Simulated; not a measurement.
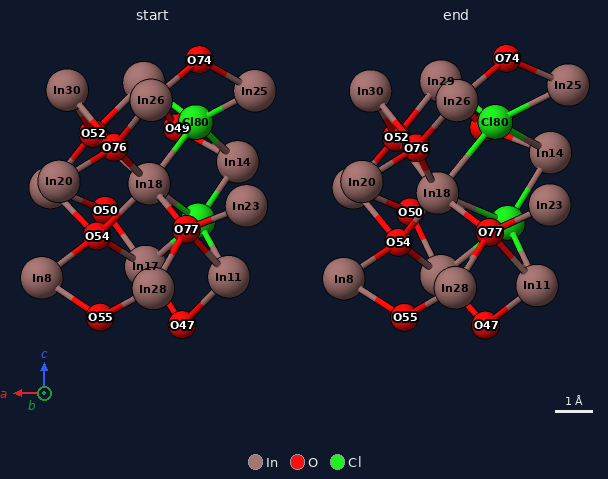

The structure of a defect cell of composition In$_{32}$O$_{46}$Cl$_{2}$ before (left) and after (right) a relaxation, at one scale.

Style: ball-and-stick. Shown: the atoms within 4.2 Å of the atom that moves most (axes of the cell of the calculation (origin shifted)), from a free direction.

Computed with DFT, PBEsol, PAW, plane waves. Set-up: plane-wave cutoff 420 eV; k-point mesh 1 × 1 × 1; mesh shifted by (0.25, 0.25, 0.25); no spin polarisation; atoms relaxed in a fixed cell; force threshold 0.03 eV/Å; at most 80 steps.

### Describe what moved and what it gained.

The atom that moves furthest is an In atom (0.52 Å along [2 1 −1]). Largest moves by element: In 0.52 Å, Cl 0.33 Å, O 0.25 Å. The cell doesn't change. Near-neighbour distances that change, for instance: Cl–In 2.211 → 2.734 Å, Cl–In 2.228 → 2.724 Å, Cl–In 2.192 → 2.546 Å, Cl–In 2.177 → 2.525 Å. Among the angles between lasting bonds that change: O–In–O 109.2° → 132.0°, O–In–Cl 168.9° → 149.7°, In–O–In 98.6° → 117.0°. The energy falls by 9.015 eV per cell of the calculation in 4 geometry steps. Largest force component: 8.5 eV/Å at the start, 0.019 eV/Å at the end. The run took 4.5 s on 1 × NVIDIA GB200 with 8 threads of Arm Neoverse-V2, peak memory 1.9 GiB.
